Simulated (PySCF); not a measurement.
**C$_{6}$H$_{8}$Si (SMILES C#C[SiH]1CC=CC1): density, localisation and related maps**

The calculation's input:

```
{"job": {"kind": "nmr", "xc": "PBE0", "basis": "pcSseg-1"}, "charge": 0, "multiplicity": 1}
C      3.275813    -0.737109    -0.169027
C      2.146337    -0.468598    -0.482023
Si     0.403859    -0.055717    -0.952941
C     -0.850997    -1.230174    -0.119006
C     -1.641928    -0.334815     0.788583
C     -1.350623     0.953511     0.835413
C     -0.237626     1.483247    -0.020235
H      4.264480    -0.971973     0.104919
H      0.291703     0.025631    -2.415000
H     -0.377215    -2.024732     0.460619
H     -1.518168    -1.724125    -0.827858
H     -2.430959    -0.774980     1.382506
H     -1.883757     1.646822     1.470978
H      0.520314     1.958230     0.605570
H     -0.615648     2.262771    -0.684410
```

Command:

```sh
OMP_NUM_THREADS=1 python probes_run.py task.json out
```

Geometry: GFN2-xTB.

Computed with PBE0/pcSseg-1, SCF density, gas phase, non-relativistic (PySCF).

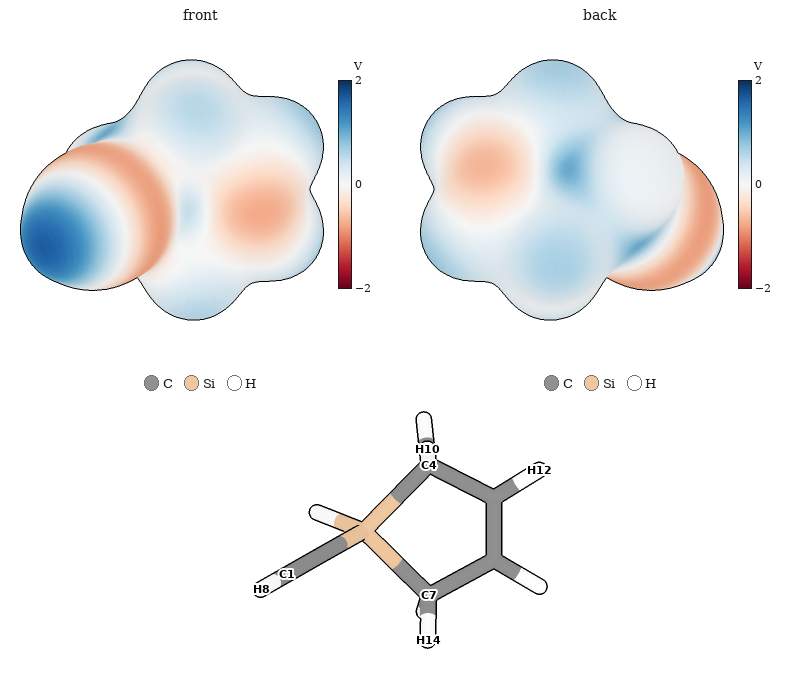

Figure 1. The electrostatic potential painted on the density surface at 0.002 e/bohr³, seen from the front and from behind; the colour scale runs from red (negative) to blue (positive). The bare structure is drawn below in the same view.

Which sites attract a positive test charge, and which a negative one?

Answer. A positive charge is drawn to the negative regions and a negative charge to the positive ones. The most negative region (about −0.8 V, or −18 kcal/mol for a unit charge) lies over C1 and C2, the most positive (about +1.6 V, or +37 kcal/mol for a unit charge) over H8.

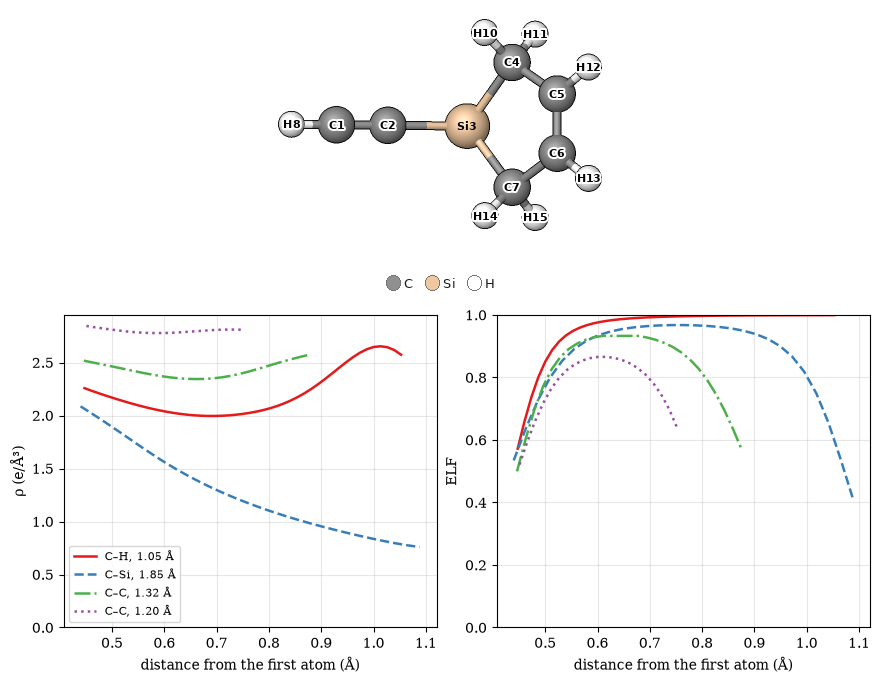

Figure 2. Electron density and ELF along straight lines between neighbouring atoms. The curves leave out the atomic cores. The structure is drawn too.

What can be read from the curves?

Answer. C–H (1.05 Å): the density is about 2.1 e/Å³ at the midpoint; the ELF climbs to about 1 towards the hydrogen, as it does in any bond to H; an ordinary covalent bond to hydrogen.
C–Si (1.85 Å): the density is about 0.92 e/Å³ at the midpoint; the ELF peaks at about 0.95 between the atoms: a shared electron pair.
C–C (1.32 Å): ρ at the midpoint is about 2.3 e/Å³; the ELF peaks at about 0.95 between the atoms: a short, multiple covalent bond.
C–C (1.20 Å): ρ is about 2.8 e/Å³ halfway; the ELF peaks at about 0.85 between the atoms; a multiple bond.

The PBE0/pcSseg-1 NMR shielding run behind this (15 atoms in its input) needed 83 s (wall time) on one thread of Intel Xeon at 2.5 GHz, with a peak memory of 0.74 GiB. The host was shared with other jobs, which can slow a run.
